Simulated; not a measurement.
# CdSe monolayer: modes against biaxial strain in the plane of the sheet, part 2 of 3

Wanted: the shifts of the zone-centre modes of CdSe monolayer with strain.

DFT PBEsol, scalar-relativistic, plane waves, PAW; PAW set soft_1.

So far: The starting structure; Relaxation.

## 3. Tight relaxation

Phonons need small forces and stress, so the relaxation is finished with tight tolerances on 9×9×1 k points.

input.yaml reads:

```yaml
crystal:
  lattice:
    - [4.36145681, 0.0, 0.0]
    - [-2.180728405, 3.777132395, 0.0]
    - [0.0, 0.0, 24.4]
  atoms:
    - { symbol: Cd, position: [0.3333333333, 0.6666666667, 0.4158831662] }
    - { symbol: Se, position: [0.6666666667, 0.3333333333, 0.403788965] }
  periodic: [true, true, false]
kpoints:
  mp_grid: { grid: [9, 9, 1] }
hamiltonian:
  xc: pbesol
  pseudopotentials: { kind: paw, paw: { folder: soft_1 }, xc_functional: pbe }
scf:
  occupations: { method: fixed }
output:
  forces: true
  stress: true
  eigenvalues: true
  write_density: true
  write_potential: true
  elf: true
  volumetric_format: npy
relax:
  adjacent_minimum: "off"
  f_tol: 0.001
  max_steps: 60
  cell: { stress_2d_tol: 0.002 }
```

Launch:

```
> dft run input.yaml --threads 4 --pin off --max-ram 16384MiB --backend cpu --events-out ev --progress --plain --runs-dir out
```

Numbers of over 12 decimals in the logs are rounded to 6 here.

The log of the run:

```text
[...]
Crystal: 2 atoms, lattice volume = 401.961 Å³
Basis set: ecut = 420 eV, 7935 PW (Γ), exchange–correlation on 60×60×360 points (8 copies of the dense FFT grid, shifted against one another)
Bands: 22, of which v1, the nominal top of the filled ones, is band 18 counted from 1 (17 counted from 0)
Symmetry: 6 space group operations
[...]
k-points: 12 of 81 (time reversal used)
[...]
° read free of the cell's end (the report's vacuum.weakly_bound_levels)
--- Relaxed structure (1 steps of the walk, 1 accepted, 1 SCFs on fresh bases) ---
[...]
cell:  # Å, volume = 401.9607 Å³
    - [4.361457, 0.0, 0.0]
    - [-2.180728, 3.777132, 0.0]
    - [0.0, 0.0, 24.4]
  atoms:
    - { symbol: Cd, position: [0.333333, 0.666667, 0.415883] }
    - { symbol: Se, position: [0.666667, 0.333333, 0.403788965] }
[key lines of the parts left out:]
SCF converged after 10 iterations
Free energy (F): -13608.841663 eV
Fermi energy:    -5.702262 eV
P = ½ c Tr σ = 0.0018 N/m
```

Elapsed: 10 s, on 4 threads of Arm Neoverse V1, shared host; peak memory 0.68 GiB.

Little changed from the start: no atom moved by 0.005 Å and no cell edge by 0.1 %.

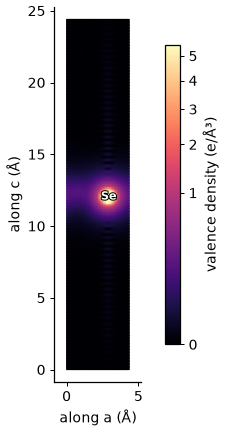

Valence density in the ac plane at fractional y = 0.333, with atoms of Se within 0.2 Å of it. It is the smooth field of the valence electrons, not physical close to the nuclei. The colour scale is stretched toward low values.

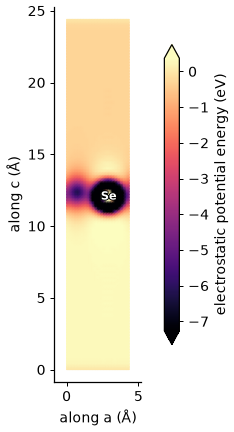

Electrostatic potential energy in the ac plane at fractional y = 0.333, with atoms of Se within 0.2 Å of it. With pseudopotentials it is smooth inside the atoms' cores, unlike the true potential.

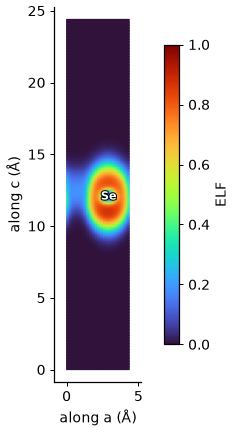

ELF in the ac plane at fractional y = 0.333, with atoms of Se within 0.2 Å of it. It is the smooth field of the valence electrons, not physical close to the nuclei.

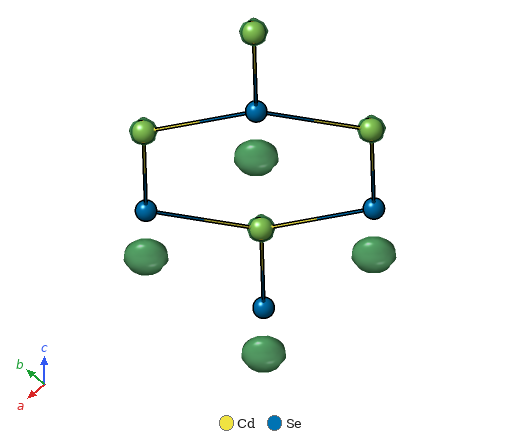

Surface of ELF = 0.85. 2×2×1 cells are drawn.

The largest force component left is 0.74 meV/Å, within the tolerances set.

## 4. Zone-centre response at rest

Phonons follow from the second derivative of the energy, found here by linear response.

The modes at rest are the reference of the series.

input.yaml, the sections that differ from step 3:

```yaml
output:
  eigenvalues: true
phonons:
  method: dfpt
# crystal, kpoints, hamiltonian, scf: as in step 3
# relax: removed
```

The log of the run:

```text
[...]
Crystal: 2 atoms, lattice volume = 401.961 Å³
Basis set: ecut = 420 eV, 7935 PW (Γ), exchange–correlation on 60×60×360 points (8 copies of the dense FFT grid, shifted against one another)
Bands: 22, of which v1, the nominal top of the filled ones, is band 18 counted from 1 (17 counted from 0)
Symmetry: 6 space group operations
k-points: 25 of 81 (irreducible under 2 space group operations, time reversal used)
[...]
SCF iter   1: F=—  HF=-13609.418497 eV  |F-HF|=—  |Δ(HF+E_count)|=         —  Δρ=1.37e-2  dr2=1.80e0  ethr=3.10e-3  ⟨swp⟩=6.6  Hψ=2545  notcnv=0  defer=46
[...]
SCF iter  11: F=-13608.841663 eV  HF=-13608.841663 eV  |F-HF|=1.82e-12  |Δ(HF+E_count)|=    0.00e0  Δρ=1.10e-7  dr2=4.20e-11  ethr=1.00e-12  ⟨swp⟩=22.2  Hψ=5157  notcnv=0
SCF 1 converged in 11 iterations: F = -13608.841663 eV  dr2 = 4.20e-11
[...]
DFPT response loops at Γ: preconditioner auto → none (the input reference at scf.mixing.eps_inf says where Resta's filter doesn't serve); β = 0.50; Broyden in place of MSR1
SCF converged after 11 iterations
Free energy (F): -13608.841663 eV
[...]
Internal energy: -13608.841663 eV  (E = F + TS)
E sigma→0 (E₀):  -13608.841663 eV
Fermi energy:    -5.702262 eV
[...]
--- Band table (eV; the first three rows and the last of 25) ---
  k-point 0: bands = [... 14 lower, -12.9371, -7.0167, -5.7023, -5.7023, -4.4553, -0.9211 (-0.9227°), -0.0636, 0.1966]
  k-point 1: bands = [... 14 lower, -12.9247, -6.9879, -6.4847, -5.8849, -3.6824, -0.8395 (-0.8407°), -0.0068, 0.2903]
  k-point 2: bands = [... 14 lower, -12.8924, -7.8144, -6.5945, -6.3016, -2.8167, -0.8227 (-0.8227°), 0.0858, 0.4684]
  k-point 24: bands = [... 14 lower, -12.7903, -8.9817, -7.4276, -6.1077, -1.7583, -0.6974 (-0.6974°), 0.3703, 1.2094]
  ° read free of the cell's end (the report's vacuum.weakly_bound_levels)
--- Phonons (Γ-DFPT): 4 representative perturbations + reference, on 25 of 81 k-points (Σ response iterations 17) ---
  k mesh reduced under 2 symmetry operations, with k and −k counted as one. Each operation leaves every solved perturbation unchanged. A smaller set is not used because it would not reduce the number of displacements times k-points to solve
  ASR residual: 9.005e-5 → 0.000e0 eV/Å²; symmetrization residual: 6.647e-5 eV/Å²
  ASR residual per site (eV/Å²): 9.00e-5 1.16e-5
  Γ frequencies (cm⁻¹): 0.00 0.00 0.00 52.43 212.73 212.73
  non-analytic LO–TO correction: not included (Born effective charges unavailable; polar crystals: no LO–TO splitting at Γ)
```

The job ended after 35 s (4 threads; peak memory 1.2 GiB; 2.2 min of CPU time).

Numbers from this step:

```
sum-rule residual before enforcement                    : 9.00e-5 eV/Å²
point group                                             : 3m
highest optical mode at the zone centre (no LO-TO term) : 212.7 cm⁻¹
lowest optical zone-centre mode                         : 52.43 cm⁻¹
```

Without the LO-TO term. Patterns of degenerate modes are one choice out of their space. The modes at Γ (shares of kinetic energy by element, %):

```
mode  frequency (cm⁻¹)  symmetry  Cd %  Se %
   1               0.0  acoustic    59    41
   2               0.0  acoustic    59    41
   3               0.0  acoustic    59    41
   4              52.4        A1    41    59
   5             212.7         E    41    59
   6             212.7         E    41    59
```

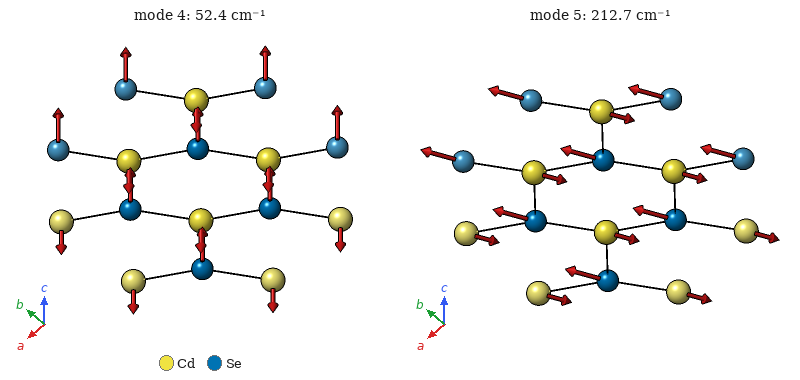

Displacement patterns of modes 4 and 5 at Γ; arrows are exaggerated. 2×2×1 cells are drawn. Some periodic images of atoms are drawn too.

Before it was imposed, the acoustic sum rule was missed by 9.0e-5 eV/Å². Small misses are needed for a sound result but don't prove that mesh and cutoff are converged. The lowest optical mode is real, 52.4 cm⁻¹.

## 5. Relaxation of a member: biaxial strain of +5 % in the plane of the sheet

The cell takes a biaxial strain of +5 % in the plane of the sheet. The cell is held, and the atoms relax in it.

input.yaml, the sections that differ from step 4:

```yaml
crystal:
  lattice:
    - [4.5795296505, 0.0, 0.0]
    - [-2.2897648253, 3.9659890147, 0.0]
    - [0.0, 0.0, 24.4]
  atoms:
    - { symbol: Cd, position: [0.3333333333, 0.6666666667, 0.4098537797] }
    - { symbol: Se, position: [0.6666666667, 0.3333333333, 0.4098183515] }
  periodic: [true, true, false]
scf:
  occupations: { method: gaussian, width: 0.02 }
output:
  forces: true
  stress: true
  eigenvalues: true
relax:
  adjacent_minimum: "off"
  f_tol: 0.001
  max_steps: 60
# kpoints, hamiltonian: as in step 4
# phonons: removed
```

The log of the run:

```text
[...]
° read free of the cell's end (the report's vacuum.weakly_bound_levels)
--- Relaxed structure (2 steps of the walk, 2 accepted, 0 SCFs on fresh bases) ---
  F+E_penalty+E_count = -13608.70883159 eV   max|allowed force component| = 2.545e-4 eV/Å
  cell:  # Å, volume = 443.1617 Å³
    - [4.579530, 2.88674462363212e-11, 0.0]
    - [-2.289765, 3.965989, 0.0]
    - [0.0, 0.0, 24.4]
  atoms:
    - { symbol: Cd, position: [0.333333, 0.666667, 0.409854] }
    - { symbol: Se, position: [0.666667, 0.333333, 0.409818] }
[key lines of the parts left out:]
SCF converged after 2 iterations
Free energy (F): -13608.708832 eV
Fermi energy:    -5.484116 eV
P = ½ c Tr σ = -2.4159 N/m
```

Elapsed: 7.6 s, on 4 threads; peak memory 0.72 GiB.

No atom moved by 0.005 Å in the relaxation.

Numbers from this step:

```yaml
gap_on_the_k_mesh: 0.6082 eV
area_per_atom: 9.081 Å²
```

The largest force component left is 0.25 meV/Å.

## 6. Zone-centre modes of the member: biaxial strain of +5 % in the plane of the sheet

The zone-centre modes follow for biaxial strain of +5 % in the plane of the sheet.

input.yaml, as its differences from that of step 5:

```diff
@@ -15,10 +15,6 @@
 scf:
-  occupations: { method: gaussian, width: 0.02 }
+  occupations: { method: fixed }
 output:
-  forces: true
-  stress: true
   eigenvalues: true
-relax:
-  adjacent_minimum: "off"
-  f_tol: 0.001
-  max_steps: 60
+phonons:
+  method: dfpt
```

The log of the run:

```text
[...]
Crystal: 2 atoms, lattice volume = 443.162 Å³
Basis set: ecut = 420 eV, 8727 PW (Γ), exchange–correlation on 64×64×360 points (8 copies of the dense FFT grid, shifted against one another)
Bands: 22, of which v1, the nominal top of the filled ones, is band 18 counted from 1 (17 counted from 0)
Symmetry: 6 space group operations
k-points: 25 of 81 (irreducible under 2 space group operations, time reversal used)
[...]
SCF iter   1: F=—  HF=-13609.331358 eV  |F-HF|=—  |Δ(HF+E_count)|=         —  Δρ=1.31e-2  dr2=1.92e0  ethr=3.10e-3  ⟨swp⟩=6.6  Hψ=2527  notcnv=0  defer=46
[...]
SCF iter  11: F=-13608.708832 eV  HF=-13608.708832 eV  |F-HF|=1.82e-11  |Δ(HF+E_count)|=  1.67e-10  Δρ=2.61e-8  dr2=2.89e-12  ethr=1.00e-12  ⟨swp⟩=20.1  Hψ=4841  notcnv=0
SCF 1 converged in 11 iterations: F = -13608.708832 eV  dr2 = 2.89e-12
[...]
SCF converged after 11 iterations
Free energy (F): -13608.708832 eV
[...]
Internal energy: -13608.708832 eV  (E = F + TS)
E sigma→0 (E₀):  -13608.708832 eV
Fermi energy:    -5.788439 eV
[...]
--- Band table (eV; the first three rows and the last of 25) ---
  k-point 0: bands = [... 14 lower, -13.0806, -6.6807, -6.0214, -6.0214, -5.1802, -0.6157 (-0.6170°), -0.4558, 0.3304]
  k-point 1: bands = [... 14 lower, -13.0721, -6.8534, -6.6038, -6.1638, -4.3630, -0.6367 (-0.6373°), -0.3668, 0.1397]
  k-point 2: bands = [... 14 lower, -13.0488, -7.8926, -6.4925, -6.3955, -3.4533, -0.8061 (-0.8062°), -0.2789, 0.2855]
  k-point 24: bands = [... 14 lower, -12.9760, -8.8824, -7.3808, -6.0016, -2.0734, -1.2652, 0.0134, 1.0562]
  ° read free of the cell's end (the report's vacuum.weakly_bound_levels)
[...]
ASR residual: 6.712e-5 → 0.000e0 eV/Å²; symmetrization residual: 1.821e-4 eV/Å²
  ASR residual per site (eV/Å²): 2.08e-5 6.71e-5
  Γ frequencies (cm⁻¹): 0.00 0.00 0.00 41.54 163.06 163.06
[...]
```

It took 40 s on 4 threads; peak memory 1.3 GiB; 2.5 min of CPU time.

This step gave:

```yaml
sum_rule_residual_before_enforcement: 6.71e-5 eV/Å²
highest_optical_mode_at_the_zone_centre_no_lo_to_term: 163.1 cm⁻¹
lowest_optical_zone_centre_mode: 41.54 cm⁻¹
```

Without the LO-TO term. Patterns of degenerate modes are one choice out of their space. Modes at Γ, with each element's share of the kinetic energy:

```
mode  frequency (cm⁻¹)  symmetry  Cd %  Se %
   1               0.0  acoustic    59    41
   2               0.0  acoustic    59    41
   3               0.0  acoustic    59    41
   4              41.5        A1    41    59
   5             163.1         E    41    59
   6             163.1         E    41    59
```

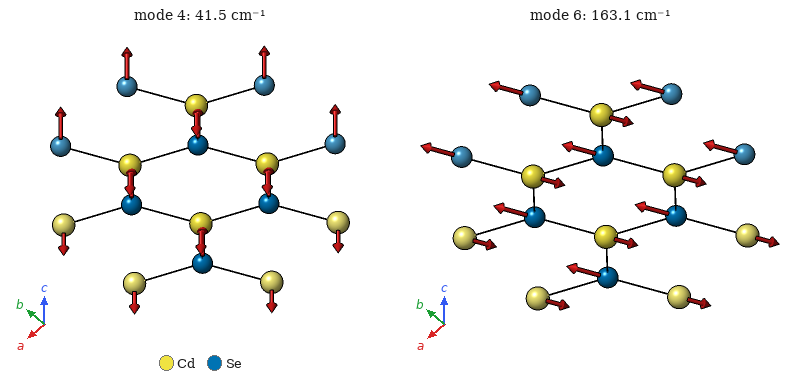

Displacement patterns of modes 4 and 6 at Γ; arrows are exaggerated. 2×2×1 cells are drawn. Some periodic images of atoms are drawn too.

The lowest optical mode is real, 41.5 cm⁻¹, and the highest lies at 163.1 cm⁻¹.

Between step 4 and this run (strain 5 %) the value for the highest optical mode at the zone centre (no LO-TO term) moves from 213 cm⁻¹ to 163 cm⁻¹ (-23 %).

## 7. A member of the series: biaxial strain of -3 % in the plane of the sheet

The cell takes a biaxial strain of -3 % in the plane of the sheet. The cell is held, and the atoms relax in it.

input.yaml, the sections that differ from step 6:

```yaml
crystal:
  lattice:
    - [4.2306131057, 0.0, 0.0]
    - [-2.1153065528, 3.6638184231, 0.0]
    - [0.0, 0.0, 24.4]
  atoms:
    - { symbol: Cd, position: [0.3333333333, 0.6666666667, 0.4192299024] }
    - { symbol: Se, position: [0.6666666667, 0.3333333333, 0.4004422288] }
  periodic: [true, true, false]
scf:
  occupations: { method: gaussian, width: 0.02 }
output:
  forces: true
  stress: true
  eigenvalues: true
relax:
  adjacent_minimum: "off"
  f_tol: 0.001
  max_steps: 60
# kpoints, hamiltonian: as in step 6
# phonons: removed
```

The log of the run:

```text
[...]
Crystal: 2 atoms, lattice volume = 378.205 Å³
Basis set: ecut = 420 eV, 7335 PW (Γ), exchange–correlation on 60×60×360 points (8 copies of the dense FFT grid, shifted against one another)
Bands: 22, of which v1, the nominal top of the filled ones, is band 18 counted from 1 (17 counted from 0)
Symmetry: 6 space group operations
[...]
--- Relaxed structure (5 steps of the walk, 5 accepted, 0 SCFs on fresh bases) ---
  F+E_penalty+E_count = -13608.79515632 eV   max|allowed force component| = 5.178e-5 eV/Å
  cell:  # Å, volume = 378.2048 Å³
    - [4.230613, -2.8867471632575142e-11, 0.0]
    - [-2.115307, 3.663818, 0.0]
    - [0.0, 0.0, 24.4]
  atoms:
    - { symbol: Cd, position: [0.333333, 0.666667, 0.420719] }
    - { symbol: Se, position: [0.666667, 0.333333, 0.398953] }
[key lines of the parts left out:]
SCF converged after 5 iterations
Free energy (F): -13608.795156 eV
Fermi energy:    -4.606894 eV
P = ½ c Tr σ = 1.5506 N/m
```

The job ended after 14 s (4 threads; peak memory 0.67 GiB; 53 s of CPU time).

(Part 2 of 3 ends here.)

[Logs are printed without paths, hosts, clocks, repeated set-up lines and the standing remarks that a program may print on its own settings, such as how far it seeks lower states.]

[Hosts, paths, dates, database ids (printed as entryN), source tags and the programs' standing remarks are cut or masked in the printed files.]
